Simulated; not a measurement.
# Atomic motion in the optical modes of BH₃

BH₃ (space group Pm3̄m, No. 221). Drawn are two of the zone-centre modes. The arrows give direction and relative size of each atom's displacement. Modes computed with LDA by density-functional perturbation theory on 4 × 4 × 4 wavevectors (a plane-wave cutoff of 1034 eV and 12 × 12 × 12 k-points).

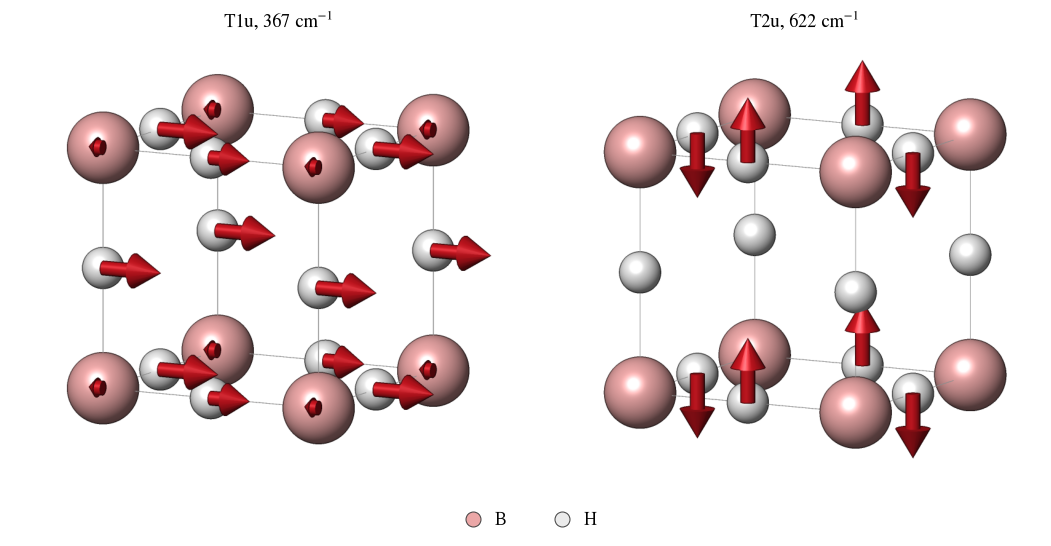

The T1u mode at 367 cm⁻¹ is threefold, so the motion can also point elsewhere; in it H has 79 % of the kinetic energy. The T2u mode at 622 cm⁻¹ is threefold, so the motion can also point elsewhere; in it the B atom stays at rest and the H atoms move.

Away from the zone centre this structure has imaginary frequencies with LDA, so it isn't stable at this level.

This is a hypothetical crystal: its structure was drawn up for calculations, not measured.

Cost of the run (DFPT phonons, LDA, BH3, 4 atoms, k-mesh 12×12×12, cutoff 1034 eV, q-mesh 4×4×4): 2.1 min of wall time on 4 threads of Arm Neoverse V2, shared host.
